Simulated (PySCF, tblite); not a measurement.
# C₅H₉N₂+: vibronic structure

Wanted: vibronic structure for C₅H₉N₂+ (`N/C=C/C=C\C=[NH2+]`).

Programs: tblite 0.8.0 and PySCF 2.14.0, with routines of our own; each step states its level. All values are computed. Atoms count from 0.

## Step 1: The system as given

16 atoms, charge 1, multiplicity 1; geometry from: force field or distance geometry start.

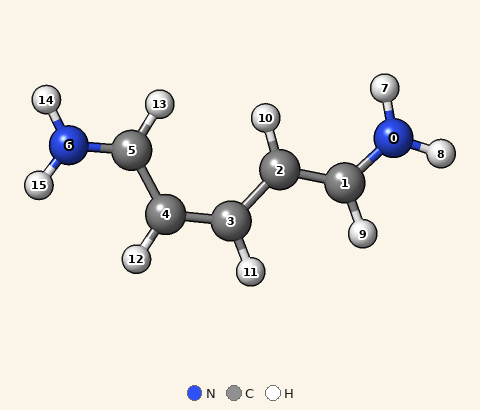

The starting geometry (nitrogen blue, carbon grey, hydrogen white).

## Step 2: Relaxing the molecule with GFN2-xTB

What the job is given:

```
{"job": {"kind": "relax", "xc": "GFN2-xTB", "basis": "xTB"}, "charge": 1, "multiplicity": 1}
N     -3.341200     0.092000     0.520000
C     -2.261700    -0.541600     0.027300
C     -0.980000    -0.123900     0.107900
C      0.112800    -0.871400    -0.452400
C      1.417300    -0.569600    -0.435500
C      1.965200     0.661500     0.145600
N      3.221800     0.940000     0.132800
H     -3.271600     0.993200     0.996500
H     -4.266500    -0.322900     0.416600
H     -2.514300    -1.494200    -0.435500
H     -0.807100     0.828400     0.590300
H     -0.172100    -1.826900    -0.914300
H      2.103800    -1.267400    -0.897700
H      1.299400     1.387000     0.621700
H      3.575700     1.806300     0.555800
H      3.910900     0.318400    -0.272600
```

Started as:

```console
$ OMP_NUM_THREADS=1 python excited_run.py task.json out
```

This one command runs all jobs of the session in turn.

The program printed:

```text
step      E/eV     max force
  0    -562.54242    3.642
  1    -562.74155    1.352
  2    -562.79341    0.474
  3    -562.80826    0.374
  4    -562.82089    0.323
  5    -562.82519    0.162
  6    -562.82750    0.121
  7    -562.82963    0.151
  8    -562.83089    0.105
  9    -562.83165    0.075
 10    -562.83234    0.074
 11    -562.83311    0.085
 12    -562.83372    0.067
 13    -562.83412    0.059
 14    -562.83441    0.047
 15    -562.83466    0.051
 16    -562.83485    0.037
 17    -562.83496    0.029
 18    -562.83506    0.029
 19    -562.83517    0.030
 20    -562.83529    0.032
 21    -562.83540    0.027
 22    -562.83551    0.029
 23    -562.83565    0.037
 24    -562.83580    0.038
 25    -562.83592    0.030
 26    -562.83600    0.026
 27    -562.83607    0.026
 28    -562.83614    0.027
 29    -562.83620    0.020
 30    -562.83622    0.013
 31    -562.83624    0.016
 32    -562.83627    0.022
 33    -562.83633    0.030
 34    -562.83640    0.032
 35    -562.83648    0.021
 36    -562.83654    0.019
 37    -562.83660    0.020
 38    -562.83665    0.023
 39    -562.83670    0.018
 40    -562.83673    0.011
 41    -562.83675    0.011
 42    -562.83676    0.012
 43    -562.83677    0.008
```

Step by step: (not every step is listed)

```tsv
step	energy from step 0 (eV)	largest force (eV/Å)
0	0.0000	3.6419
1	-0.1991	1.3521
2	-0.2510	0.4738
3	-0.2658	0.3742
4	-0.2785	0.3233
5	-0.2828	0.1616
6	-0.2851	0.1206
7	-0.2872	0.1512
8	-0.2885	0.1049
11	-0.2907	0.0850
14	-0.2920	0.0465
17	-0.2925	0.0290
20	-0.2929	0.0317
23	-0.2932	0.0373
26	-0.2936	0.0257
29	-0.2938	0.0203
32	-0.2939	0.0222
35	-0.2941	0.0212
38	-0.2942	0.0228
39	-0.2943	0.0182
40	-0.2943	0.0112
41	-0.2943	0.0108
42	-0.2943	0.0118
43	-0.2944	0.0076
```

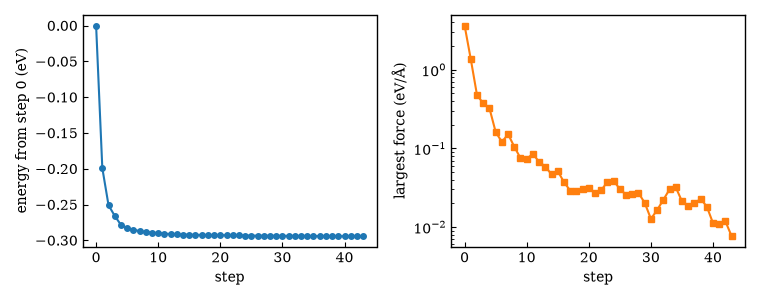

Energy and force, step by step.

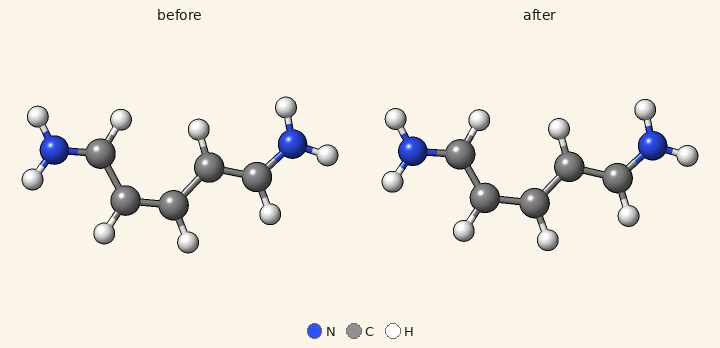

Before and after, at one scale.

Distances of close pairs at the start and the end, largest changes first:

```tsv
bond	before (Å)	after (Å)	change (Å)
C4–C5	1.467	1.380	-0.087
C3–C4	1.339	1.390	+0.051
C2–C3	1.438	1.389	-0.049
C5–N6	1.287	1.320	+0.033
C1–C2	1.350	1.380	+0.029
N0–C1	1.345	1.320	-0.025
N6–H14	1.027	1.008	-0.019
C3–H11	1.099	1.083	-0.016
```

The end geometry stands in the next job.

## Step 3: Vibrational analysis with GFN2-xTB

What the job is given:

```
{"job": {"kind": "ir", "xc": "GFN2-xTB", "basis": "xTB"}, "charge": 1, "multiplicity": 1}
N     -3.351922     0.055647     0.499901
C     -2.292494    -0.573878     0.027273
C     -0.998207    -0.103583     0.114991
C      0.065200    -0.827429    -0.408346
C      1.415641    -0.496668    -0.402607
C      1.963672     0.647630     0.141276
N      3.255603     0.916642     0.122599
H     -3.256777     0.946618     0.965903
H     -4.278689    -0.329894     0.410417
H     -2.478333    -1.523855    -0.459022
H     -0.830073     0.844947     0.602930
H     -0.185515    -1.768432    -0.881696
H      2.096148    -1.198521    -0.864467
H      1.333841     1.387779     0.616249
H      3.629431     1.760914     0.526074
H      3.904875     0.271025    -0.304791
```

The program printed:

```text
mode    cm-1     km/mol
  1     114.5      7.34
  2     122.3      4.68
  3     144.9      0.17
  4     202.0      0.40
  5     276.0      0.22
  6     367.4      0.15
  7     370.7      3.51
  8     488.1      1.17
  9     534.5    101.18
 10     538.9    301.32
 11     589.0     32.50
 12     606.9     81.74
 13     663.7      3.45
 14     812.4      0.80
 15     827.5      4.25
 16     895.0      0.08
 17     964.6      2.75
 18     970.0     71.62
 19     982.6     17.72
 20    1003.6     16.95
 21    1111.0      0.87
 22    1231.3     10.45
 23    1241.7      9.31
 24    1266.9     53.53
 25    1287.9    222.24
 26    1304.1     26.41
 27    1323.6     10.20
 28    1373.1      5.88
 29    1439.8     32.54
 30    1472.7     10.86
 31    1550.6   2567.71
 32    1569.7    266.21
 33    1638.8    105.78
 34    3058.3      9.33
 35    3062.7      0.60
 36    3071.6      5.13
 37    3086.3      8.09
 38    3096.6     28.26
 39    3422.3    406.49
 40    3429.5     85.75
 41    3490.9     94.73
 42    3491.9     61.94
```

The strongest bands and the atoms that carry them (share of the mass-weighted mode):

```tsv
cm⁻¹	km/mol	atoms
534	101.2	H14 70 %, N6 13 %
539	301.3	H8 67 %, N0 13 %, H7 11 %
1288	222.2	H13 44 %, H10 16 %, H11 13 %
1551	2567.7	C4 20 %, C3 19 %, C2 18 %, C5 16 %
1570	266.2	C3 32 %, C1 15 %, C5 13 %, N0 10 %
1639	105.8	C1 31 %, C5 24 %, C2 13 %, C4 11 %
3422	406.5	H15 63 %, H14 20 %
3491	94.7	H14 69 %, H15 20 %
```

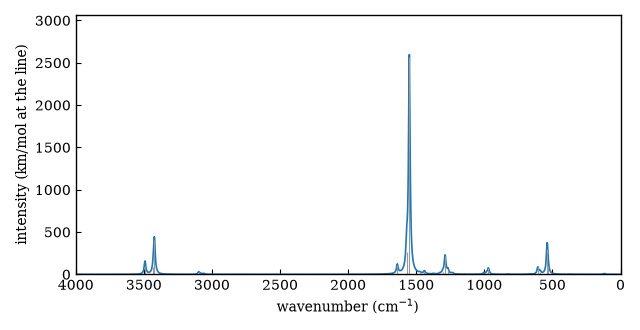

The infrared spectrum from these modes, unscaled. Lines are broadened to a width of 14 cm⁻¹ (Lorentzian).

## Step 4: Vibronic structure: TDDFT B3LYP/def2-SVP

Settings changed since step 3:

```diff
@@ -1,2 +1,2 @@
-{"job": {"kind": "ir", "xc": "GFN2-xTB", "basis": "xTB"}, "charge": 1, "multiplicity": 1}
+{"job": {"kind": "vib", "xc": "B3LYP", "basis": "def2-SVP", "tda": false}, "charge": 1, "multiplicity": 1}
 N     -3.351922     0.055647     0.499901
```

With the program's defaults for keys left out, this is: TDDFT B3LYP/def2-SVP vertical-gradient vibronic structure (displaced harmonic oscillators, Condon), gas phase.

The program printed:

```text
final grid: 58392 points
cycle   1  E = -304.9602905428  dE =  1.212e+00  |g| = 3.688e-01  |ddm| = 4.401e+00
cycle   2  E = -304.9297964250  dE =  3.049e-02  |g| = 4.841e-01  |ddm| = 9.725e-01
cycle   3  E = -304.9941041338  dE = -6.431e-02  |g| = 1.255e-01  |ddm| = 6.430e-01
cycle   4  E = -304.9978154310  dE = -3.711e-03  |g| = 3.623e-02  |ddm| = 1.362e-01
cycle   5  E = -304.9980751598  dE = -2.597e-04  |g| = 1.362e-02  |ddm| = 4.276e-02
cycle   6  E = -304.9981241082  dE = -4.895e-05  |g| = 1.964e-03  |ddm| = 1.428e-02
cycle   7  E = -304.9981248882  dE = -7.800e-07  |g| = 9.915e-04  |ddm| = 3.094e-03
cycle   8  E = -304.9981251390  dE = -2.507e-07  |g| = 2.782e-04  |ddm| = 1.266e-03
cycle   9  E = -304.9981251578  dE = -1.885e-08  |g| = 1.352e-04  |ddm| = 4.799e-04
cycle  10  E = -304.9981251629  dE = -5.074e-09  |g| = 2.017e-05  |ddm| = 1.499e-04
cycle  11  E = -304.9981251630  dE = -8.561e-11  |g| = 7.138e-06  |ddm| = 2.289e-05
converged SCF energy = -304.9981251630

Singlet excitations (eV, f): 4.012 (0.8216)  5.715 (0.0614)  6.492 (0.0000)  6.593 (0.0003)  6.646 (0.1407)  6.704 (0.0000)

State S1  4.0118 eV  f = 0.82161  H->L 0.98
  relaxed dipole 1.758 D, largest gradient of the excitation energy 0.0285 Eh/bohr
  mode    cm-1        S   lambda/meV  Raman
    2    122.3    1.5737      23.9   0.116
    8    488.1    0.3827      23.2   0.449
   26   1304.1    0.1195      19.3   1.000
    5    276.0    0.4852      16.6   0.182
   21   1111.0    0.1119      15.4   0.680
   17    964.6    0.0848      10.1   0.388
   31   1550.6    0.0400       7.7   0.473
   32   1569.7    0.0190       3.7   0.230
   27   1323.6    0.0146       2.4   0.126
   30   1472.7    0.0084       1.5   0.090
   13    663.7    0.0172       1.4   0.037
  reorganisation energy 0.1287 eV, total S 2.883, 0-0 3.8832 eV
  absorption maximum 3.937 eV, width 0.222 eV

State S2  5.7155 eV  f = 0.06136  H->L+1 0.53, H-1->L 0.46
  relaxed dipole 1.600 D, largest gradient of the excitation energy 0.0411 Eh/bohr
  mode    cm-1        S   lambda/meV  Raman
   26   1304.1    0.3734      60.4   1.000
   21   1111.0    0.2561      35.3   0.498
    5    276.0    0.9221      31.6   0.111
   17    964.6    0.1482      17.7   0.217
   31   1550.6    0.0405       7.8   0.153
   30   1472.7    0.0356       6.5   0.121
    2    122.3    0.2862       4.3   0.007
   22   1231.3    0.0259       4.0   0.062
   13    663.7    0.0461       3.8   0.032
   24   1266.9    0.0203       3.2   0.051
   28   1373.1    0.0128       2.2   0.038
    7    370.7    0.0431       2.0   0.009
  reorganisation energy 0.1868 eV, total S 2.252, 0-0 5.5286 eV
  absorption maximum 5.561 eV, width 0.288 eV

State S5  6.6459 eV  f = 0.14066  H-1->L 0.51, H->L+1 0.44
  relaxed dipole 1.564 D, largest gradient of the excitation energy 0.0414 Eh/bohr
  mode    cm-1        S   lambda/meV  Raman
   26   1304.1    0.4061      65.7   1.000
   21   1111.0    0.3456      47.6   0.618
    5    276.0    0.8597      29.4   0.095
   17    964.6    0.2157      25.8   0.291
   24   1266.9    0.0347       5.5   0.081
   30   1472.7    0.0291       5.3   0.091
   29   1439.8    0.0233       4.2   0.070
   13    663.7    0.0494       4.1   0.032
   33   1638.8    0.0099       2.0   0.038
   19    982.6    0.0163       2.0   0.023
   31   1550.6    0.0063       1.2   0.022
    2    122.3    0.0715       1.1   0.002
  reorganisation energy 0.1978 eV, total S 2.095, 0-0 6.4480 eV
  absorption maximum 6.614 eV, width 0.356 eV

State T1  2.0928 eV  f = 0.00000  H->L 0.99
  relaxed dipole 1.856 D, largest gradient of the excitation energy 0.0229 Eh/bohr
  mode    cm-1        S   lambda/meV  Raman
    5    276.0    1.5500      53.0   0.724
    8    488.1    0.2686      16.3   0.392
   26   1304.1    0.0959      15.5   1.000
    2    122.3    0.5529       8.4   0.051
   21   1111.0    0.0584       8.0   0.442
   13    663.7    0.0759       6.2   0.205
   17    964.6    0.0281       3.4   0.161
   30   1472.7    0.0092       1.7   0.122
   28   1373.1    0.0071       1.2   0.082
  reorganisation energy 0.1181 eV, total S 2.668, 0-0 1.9746 eV
  absorption maximum 2.049 eV, width 0.200 eV
```

Wall time 27 s (1 thread of Arm Neoverse V2, shared host); peak memory 0.69 GiB.

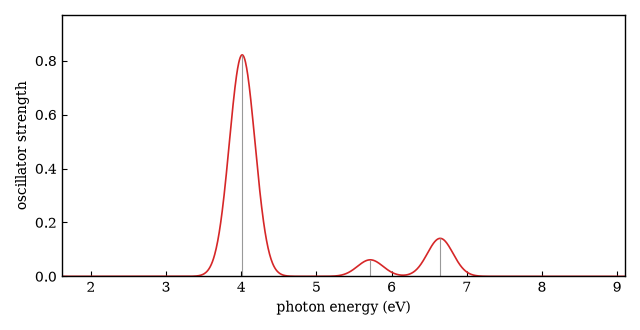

Absorption lines of the singlets. Lines are broadened to a width of 0.40 eV (Gaussian).

The fields below are evaluated on a grid from the run's orbitals.

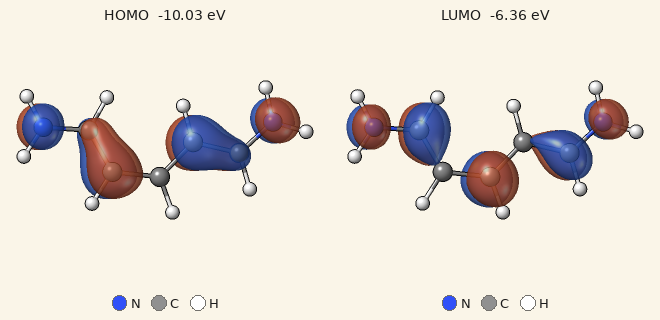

Frontier orbitals at B3LYP/def2-SVP; each surface holds 70 % of the orbital's density, blue and red mark the sign.

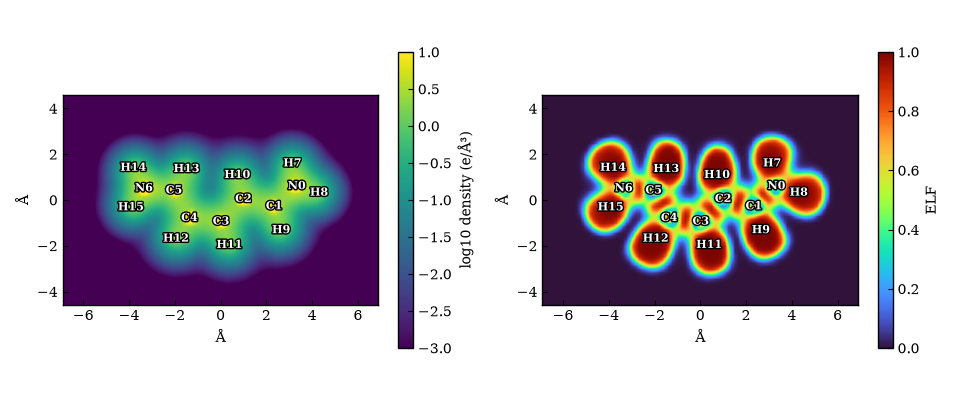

Density (left) and ELF (right) in a plane through or near 16 of the atoms.

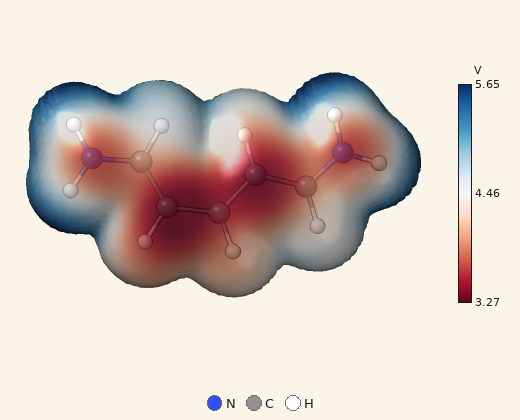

Electrostatic potential on the surface of density 0.002 e/bohr³; red is low, blue high. It runs from 3.27 V near C4 to 5.65 V near H7.

## Step 5: Vibronic structure: TDDFT B3LYP/6-31G

Settings changed since step 4:

```diff
@@ -1,2 +1,2 @@
-{"job": {"kind": "vib", "xc": "B3LYP", "basis": "def2-SVP", "tda": false}, "charge": 1, "multiplicity": 1}
+{"job": {"kind": "vib", "xc": "B3LYP", "basis": "6-31G", "tda": false, "nstates": 2, "nbright": 1, "scf": {"max_cycle": 89}, "maxiter": 30, "max_iter": 1}, "charge": 1, "multiplicity": 1}
 N     -3.351922     0.055647     0.499901
```

Method: TDDFT B3LYP/6-31G vertical-gradient vibronic structure (displaced harmonic oscillators, Condon), gas phase.

The program printed:

```text
final grid: 58392 points
cycle   1  E = -305.1055177442  dE =  1.331e+00  |g| = 3.724e-01  |ddm| = 3.834e+00
cycle   2  E = -305.0758511432  dE =  2.967e-02  |g| = 4.797e-01  |ddm| = 9.929e-01
cycle   3  E = -305.1407299711  dE = -6.488e-02  |g| = 1.196e-01  |ddm| = 6.828e-01
cycle   4  E = -305.1442569787  dE = -3.527e-03  |g| = 3.272e-02  |ddm| = 1.384e-01
cycle   5  E = -305.1444700755  dE = -2.131e-04  |g| = 1.265e-02  |ddm| = 4.017e-02
cycle   6  E = -305.1445142031  dE = -4.413e-05  |g| = 1.492e-03  |ddm| = 1.342e-02
cycle   7  E = -305.1445146909  dE = -4.877e-07  |g| = 8.329e-04  |ddm| = 2.705e-03
cycle   8  E = -305.1445148722  dE = -1.813e-07  |g| = 2.456e-04  |ddm| = 1.131e-03
cycle   9  E = -305.1445148894  dE = -1.720e-08  |g| = 8.527e-05  |ddm| = 3.904e-04
cycle  10  E = -305.1445148915  dE = -2.096e-09  |g| = 1.150e-05  |ddm| = 1.146e-04
cycle  11  E = -305.1445148915  dE = -2.080e-11  |g| = 7.387e-06  |ddm| = 1.715e-05
converged SCF energy = -305.1445148915

Singlet excitations (eV, f): 4.707 (1.0918)  6.295 (0.1128)

State S1  4.7073 eV  f = 1.09181  H->L 0.99
  relaxed dipole 1.674 D, largest gradient of the excitation energy 0.0318 Eh/bohr
  mode    cm-1        S   lambda/meV  Raman
    8    488.1    0.4013      24.3   0.432
    2    122.3    1.4740      22.4   0.100
   26   1304.1    0.1300      21.0   1.000
   21   1111.0    0.1479      20.4   0.826
   31   1550.6    0.0842      16.2   0.916
    5    276.0    0.3811      13.0   0.131
   17    964.6    0.0879      10.5   0.370
   32   1569.7    0.0221       4.3   0.246
   27   1323.6    0.0208       3.4   0.165
   30   1472.7    0.0097       1.8   0.095
   25   1287.9    0.0092       1.5   0.069
  reorganisation energy 0.1434 eV, total S 2.801, 0-0 4.5640 eV
  absorption maximum 4.612 eV, width 0.250 eV

State S2  6.2946 eV  f = 0.11279  H->L+1 0.52, H-1->L 0.47
  relaxed dipole 1.520 D, largest gradient of the excitation energy 0.0366 Eh/bohr
  mode    cm-1        S   lambda/meV  Raman
   26   1304.1    0.2591      41.9   1.000
    5    276.0    0.9341      32.0   0.161
   21   1111.0    0.2022      27.9   0.566
   31   1550.6    0.1018      19.6   0.556
   17    964.6    0.1118      13.4   0.236
    7    370.7    0.1246       5.7   0.039
   30   1472.7    0.0261       4.8   0.128
   22   1231.3    0.0298       4.5   0.103
   24   1266.9    0.0211       3.3   0.077
   13    663.7    0.0401       3.3   0.040
   25   1287.9    0.0190       3.0   0.072
    2    122.3    0.1564       2.4   0.005
  reorganisation energy 0.1697 eV, total S 2.067, 0-0 6.1249 eV
  absorption maximum 6.159 eV, width 0.270 eV

State T1  2.0970 eV  f = 0.00000  H->L 1.00
  relaxed dipole 1.778 D, largest gradient of the excitation energy 0.0215 Eh/bohr
  mode    cm-1        S   lambda/meV  Raman
    5    276.0    1.3914      47.6   0.620
   26   1304.1    0.1006      16.3   1.000
    8    488.1    0.2447      14.8   0.341
   21   1111.0    0.0609       8.4   0.439
    2    122.3    0.4869       7.4   0.043
   13    663.7    0.0715       5.9   0.184
   17    964.6    0.0262       3.1   0.142
   30   1472.7    0.0107       2.0   0.136
   28   1373.1    0.0057       1.0   0.062
   29   1439.8    0.0051       0.9   0.062
  reorganisation energy 0.1102 eV, total S 2.417, 0-0 1.9868 eV
  absorption maximum 2.051 eV, width 0.188 eV
```

Wall time 7.6 s (1 thread of Arm Neoverse V2, shared host); peak memory 0.57 GiB.

**What went wrong.** The run did not converge. Numbers from the part that failed are no properties of the molecule.

## Step 6: What came out

| quantity | value |
| --- | --- |
| strongest single infrared mode (GFN2-xTB) | 1551 cm⁻¹, 2568 km/mol |
| zero-point energy (GFN2-xTB) | 83.6 kcal/mol |
| S1: vertical, reorganisation, 0-0, total S (step 4, TDDFT B3LYP/def2-SVP, modes from GFN2-xTB) | 4.01, 0.13, 3.88 eV; 2.9 |
| S2: vertical, reorganisation, 0-0, total S (step 4, TDDFT B3LYP/def2-SVP, modes from GFN2-xTB) | 5.72, 0.19, 5.53 eV; 2.3 |
| S5: vertical, reorganisation, 0-0, total S (step 4, TDDFT B3LYP/def2-SVP, modes from GFN2-xTB) | 6.65, 0.20, 6.45 eV; 2.1 |
| runs | 1 failed, 0 ended on unsound input |

What this shows: No mode is imaginary among the 42: a minimum at this level. The strongest single mode, at 1551 cm⁻¹, has its largest shares on C4, C3, C2 and C5 (the list is cut at 4 atoms). GFN2-xTB is a fitted tight-binding method: band positions and strengths are rough. Its intensities can rank the bands wrongly. The vibronic model keeps the ground-state modes (from xTB) and shifts them along the gradient alone, so it can miss much of the relaxation that a full optimisation finds. At B3LYP/def2-SVP, counted by nearest atom on the grid, the HOMO lies on C2, C4 about 23 % each; N0, N6 about 13 % each, the LUMO on C3, C5 about 22 % each; C1 16 %.
